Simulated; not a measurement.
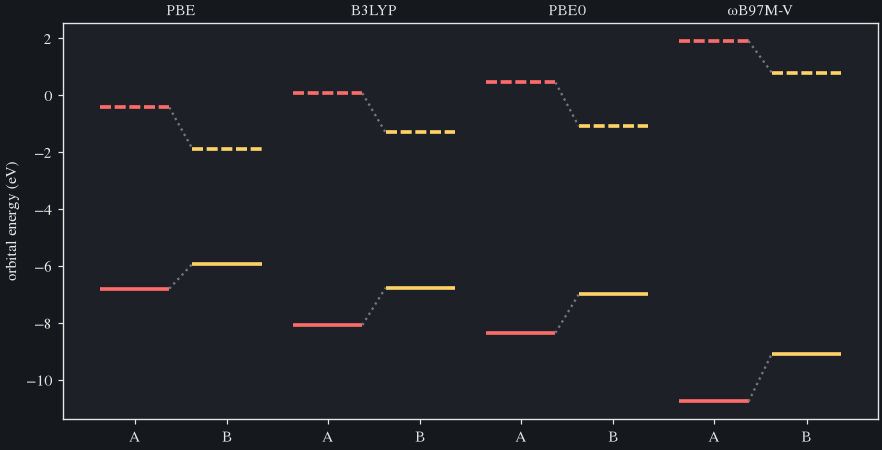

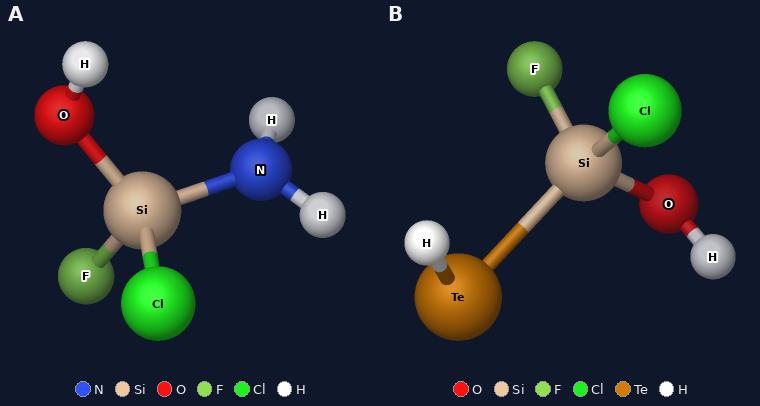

One change: A, SiNH₃OClF (SMILES N[Si@@](O)(F)Cl), becomes B, SiH₂TeOClF (SMILES O[Si@](F)(Cl)[TeH]). NH₂ on Si is replaced by TeH. HOMO (solid) and LUMO (dashed) computed in def2-TZVPP at PBE0-D4/def2-TZVP geometries, both minima by their frequencies, gas phase. Empty levels above zero depend strongly on the basis.

What does the change do to HOMO and LUMO?

PBE: the HOMO rises by 0.87 eV, the LUMO falls by 1.46 eV, and the separation goes from 6.37 to 4.04 eV. B3LYP: the HOMO rises by 1.31 eV, the LUMO falls by 1.38 eV, and the separation goes from 8.15 to 5.46 eV. PBE0: the HOMO rises by 1.35 eV, the LUMO falls by 1.54 eV, and the separation goes from 8.80 to 5.91 eV. ωB97M-V: the HOMO rises by 1.67 eV, the LUMO falls by 1.11 eV, and the separation goes from 12.66 to 9.88 eV.

Do the functionals agree on the effect?

They agree on the direction for both levels; the HOMO shift lies between 0.87 and 1.67 eV and the LUMO shift between −1.54 and −1.11 eV, while the separations themselves differ by up to 6.3 eV between functionals.

Known limits of this run: core potentials past krypton; spin-orbit coupling is left out, and with Te it can shift these values.
